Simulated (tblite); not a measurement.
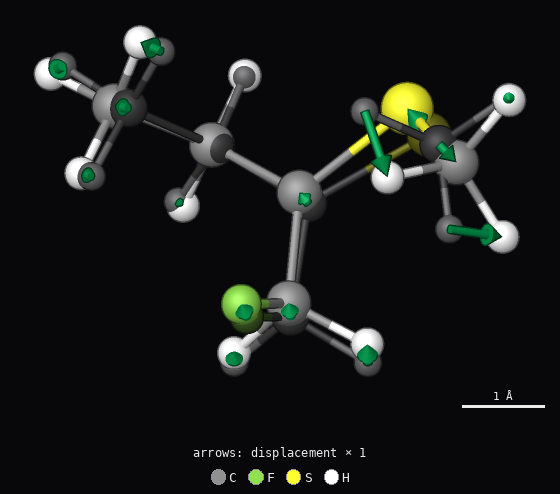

This is a relaxation of C$_{5}$H$_{10}$FS (multiplicity 2). The starting structure is drawn faded, the final one solid; green arrows show the displacements, at their true length. The two geometries are superimposed by the best rigid fit.

Style: ball-and-stick. Shown at a tilt.

Theory: GFN2-xTB geometry optimisation, gas phase (tblite 0.8.0). 

Question: Describe the change and its energy.

Answer: After 118 geometry steps the energy has fallen by 15.5 kJ/mol. An H atom moves most after the best rigid fit: 0.88 Å. Largest moves by element: H 0.88 Å, S 0.48 Å, C 0.31 Å, F 0.26 Å. Among the contacts that change: C–F 1.376 → 1.411 Å, C–C 1.519 → 1.490 Å, C–H 1.104 → 1.085 Å, C–C 1.521 → 1.537 Å. Bond angles that change, for instance: C–S–C 100.2° → 104.1°, S–C–H 109.6° → 106.2°, C–C–C 118.4° → 121.0°. Groups turn about C–S by about 30°.

The GFN2-xTB geometry optimisation behind this (17 atoms in its input) took 1.1 s on one thread of Arm Neoverse N1, with a peak memory of 0.18 GiB. The host was shared, so the time is rough.
